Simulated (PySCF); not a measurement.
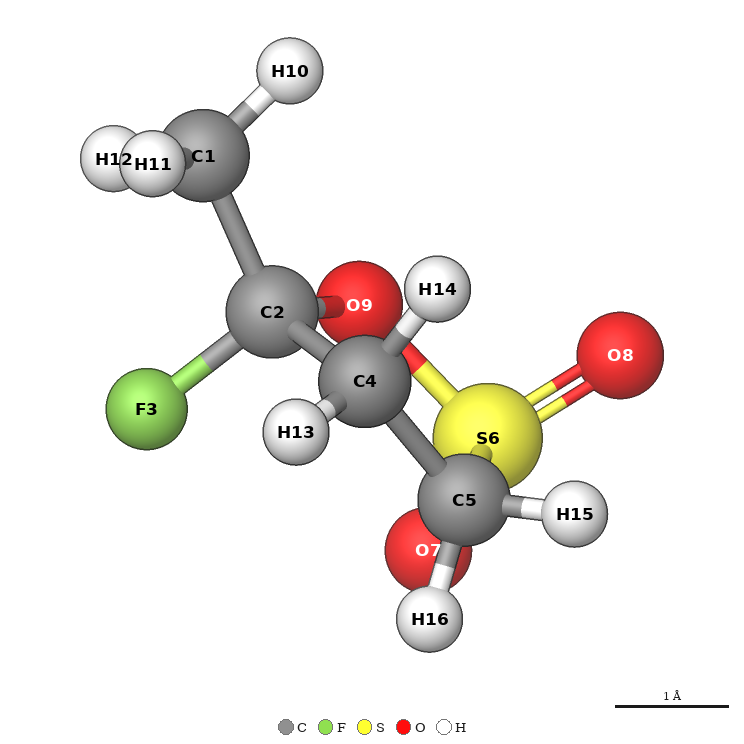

Orthographic view with a scale bar. Geometry: a frame of a GFN2-xTB molecular-dynamics simulation, not a minimum.

Give an XYZ file in the frame of the picture: x to the right, y up, z towards the viewer, origin at the mean of the atomic positions.

```xyz
16
C4H7FO3S
C   -1.33   1.77   0.25
C   -0.72   0.37  -0.11
F   -1.84  -0.50  -0.33
C    0.11  -0.25   1.02
C    1.00  -1.31   0.35
S    1.21  -0.75  -1.37
O    0.68  -1.76  -2.19
O    2.39  -0.02  -1.62
O    0.06   0.44  -1.28
H   -0.56   2.52   0.18
H   -1.78   1.69   1.23
H   -2.13   1.74  -0.49
H   -0.50  -0.70   1.73
H    0.76   0.57   1.51
H    1.98  -1.43   0.73
H    0.69  -2.37   0.38
```

Cost: the PBE0/pcSseg-1 NMR shielding run behind this (16 atoms in its input) took 78 s of wall time on one thread (processor not recorded).
